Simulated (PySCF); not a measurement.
## Electronic structure of C$_{5}$H$_{5}$Tl (charge +2) in real space

Input

```
mol = gto.M(atom='''
Tl    -0.00000    -0.00000    -0.53015
C      1.24671    -0.00000     1.52285
C      0.38526     1.18569     1.52285
C     -1.00861     0.73280     1.52285
C     -1.00862    -0.73280     1.52285
C      0.38525    -1.18570     1.52285
H      2.33992    -0.00001     1.59260
H      0.72308     2.22539     1.59260
H     -1.89303     1.37538     1.59260
H     -1.89304    -1.37536     1.59260
H      0.72307    -2.22540     1.59260''',
    basis={'Tl': 'def2-SVP', 'C': 'def2-SVP', 'H': 'def2-SVP'},
    ecp={'Tl': 'def2-SVP'},
    charge=2, spin=0)
mf = dft.RKS(mol, xc='PBE0')
mf.grids.atom_grid = (75, 302)  # f atoms: at least (60, 302), unpruned
mf = mf.density_fit()  # Tl def2-universal-JKFIT, C def2-universal-JKFIT, H def2-universal-JKFIT
mf.conv_tol = 1e-09; mf.max_cycle = 55
mf.kernel(dm0)
```

Command:

```sh
OMP_NUM_THREADS=2 python run.py
```

Core potentials replace the inner electrons of Tl.

The calculation used RKS PBE0, Tl def2-SVP with ECP60, C def2-SVP, H def2-SVP; non-relativistic Hamiltonian with scalar-relativistic core potentials where named; density fitting (PySCF).

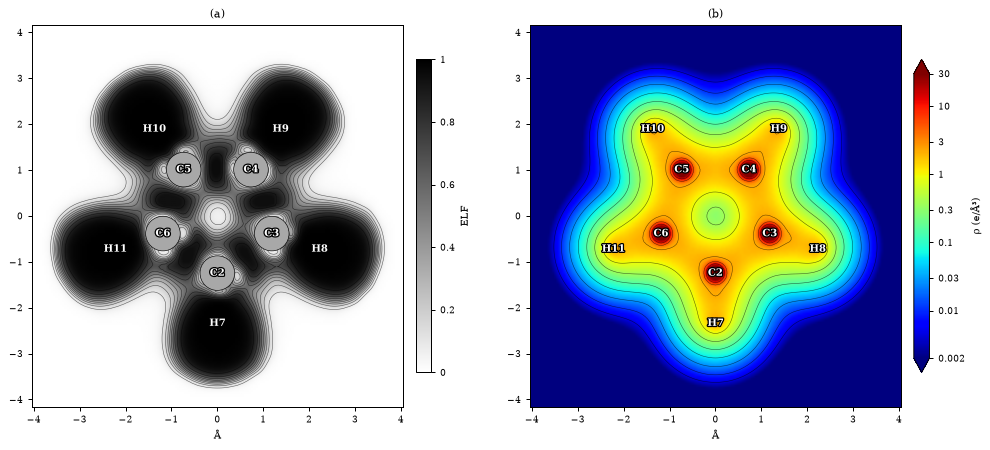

Figure 1. (a) ELF; (b) electron density on the plane of atoms C3, C2 and C6. Grey discs cover the atomic cores in the ELF map.

Interpret the plot.

Answer. Atoms in the plane: C and H. C–C (1.47 Å): ρ is about 1.8 e/Å³ halfway; the ELF peaks at about 0.95 between the atoms; a shared electron pair. C–H (1.10 Å): the density is about 2 e/Å³ at the midpoint; the ELF climbs to about 1 towards the hydrogen, as it does in any bond to H; an ordinary covalent bond to hydrogen.

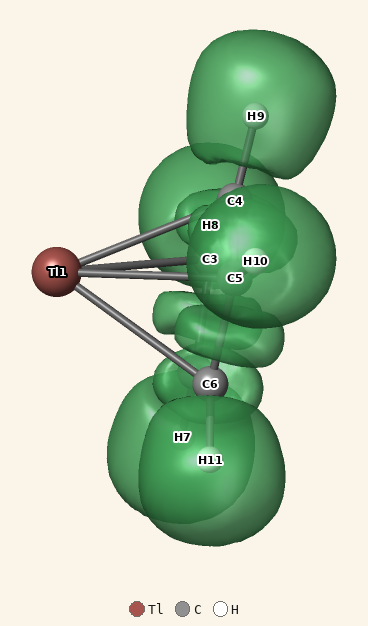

Figure 2. Isosurface of the electron localisation function at 0.75 (green), seen at an oblique angle. Only the valence region is drawn (cores and ρ < 0.01 e/Å³ removed).

Where are the electrons localised?

Answer. The surface consists of five regions between bonded C–C atoms (shared pairs) and five regions around hydrogen nuclei. Along the contacts the grid gives the following. C–Tl (2.40 Å): the ELF is about 0.20 at the midpoint.

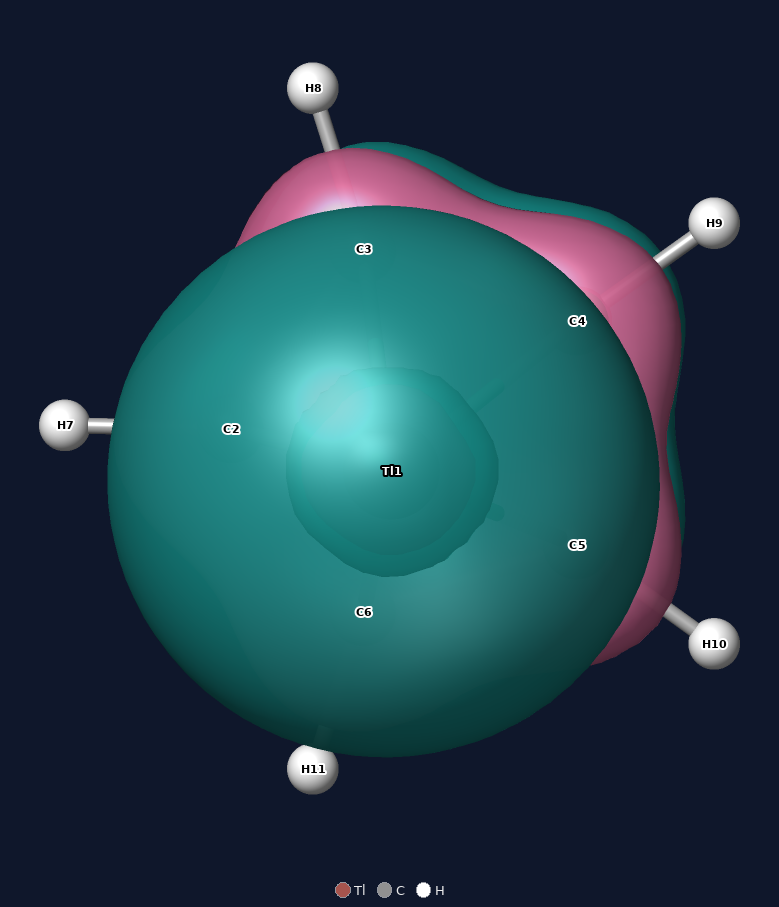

Figure 3. One frontier orbital at ±0.08 Å⁻³ᐟ² (teal and pink are the two phases), seen across its widest extent.

Which orbital is it: HOMO or LUMO?

Answer. The LUMO, at −17.60 eV. It lies mainly on Tl1 (about 65 %), C2 (about 5 %), C3 (about 5 %), C4 (about 5 %), C5 (about 5 %) and C6 (about 5 %).

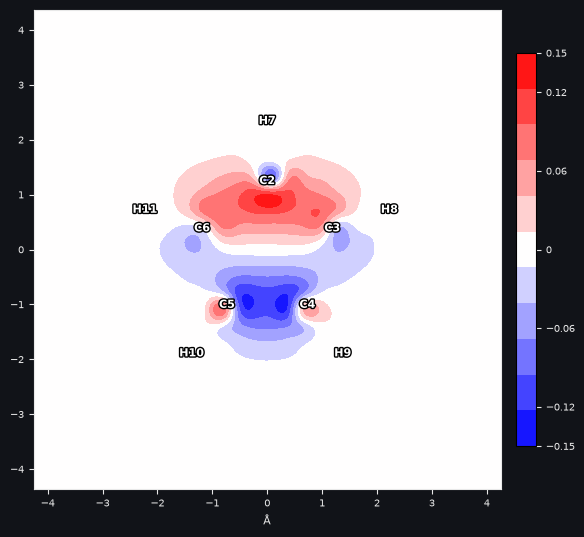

Figure 4. The HOMO on the plane of atoms C4, C5 and C6 (values in Å⁻³ᐟ²; the overall sign is arbitrary).

What is the character of this orbital?

Answer. Its weight (Hirshfeld) is mainly on C2 (about 20 %), C4 (about 20 %), C5 (about 20 %), Tl1 (about 20 %), C3 (about 5 %) and C6 (about 5 %). It is one of a degenerate set, so its orientation is arbitrary. Its energy is −18.00 eV.

Time and hardware: the PySCF run behind this (11 atoms in its input) took 27 s of wall time on 2 threads of Arm Neoverse V1. The host was shared, so the time is rough.
